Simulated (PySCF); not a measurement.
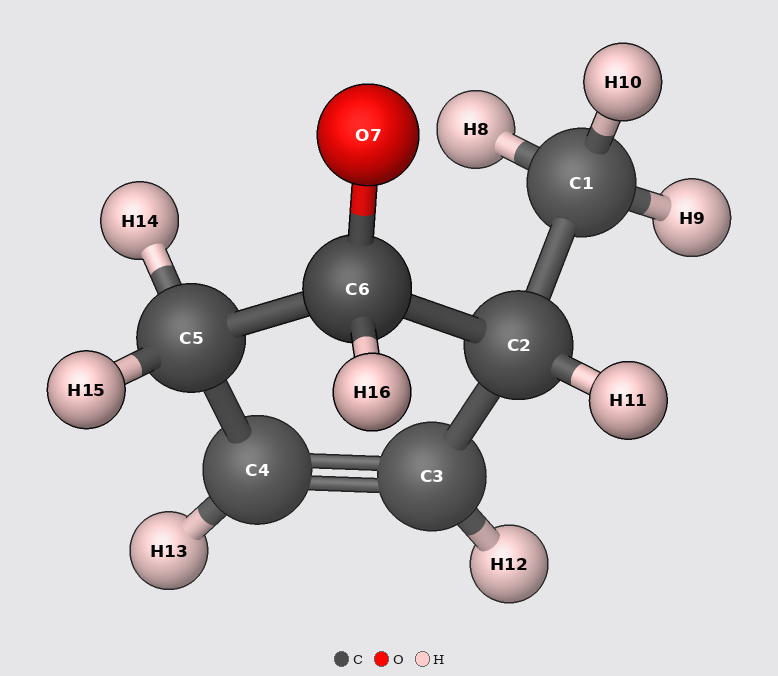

Charge 0, doublet. The geometry was computed by an optimisation with GFN2-xTB. No frequency run is at hand to confirm it as a minimum. Level of theory: UKS B3LYP, pcH-1 on C H O, non-relativistic (PySCF 2.14.0). The run warned: orbitally degenerate or nearly so: second-order g, spin-orbit hyperfine and D do not apply. Fermi-contact and spin-dipolar terms alone, no spin-orbit part.

Which nucleus has the largest dipolar (anisotropic) hyperfine coupling?

Answer. 17O at O7: principal values −237.7, 118.1, 119.7 MHz.

List the isotropic and dipolar parts for the nuclei with the largest dipolar parts, one of each equivalent set.

```
atom  isotope  a_iso (MHz)    dipolar part (MHz)
  O7      17O        −46.5  −237.7, 118.1, 119.7
  C2      13C         57.6    −12.1, −11.9, 24.1
 H16       1H        341.7      −8.4, −3.5, 12.0
 H11       1H         −8.1       −6.3, −2.8, 9.1
 H10       1H         −0.5       −5.1, −3.3, 8.4
  C6      13C        −47.2        −8.3, 2.8, 5.4
 H14       1H          6.2       −3.4, −2.9, 6.2
 H15       1H          3.8       −2.9, −2.3, 5.2
```

The PySCF run behind this (16 atoms in its input) took 92 s on one thread of Intel Xeon Platinum 8259CL, with a peak memory of 0.97 GiB. The host was shared with other jobs.
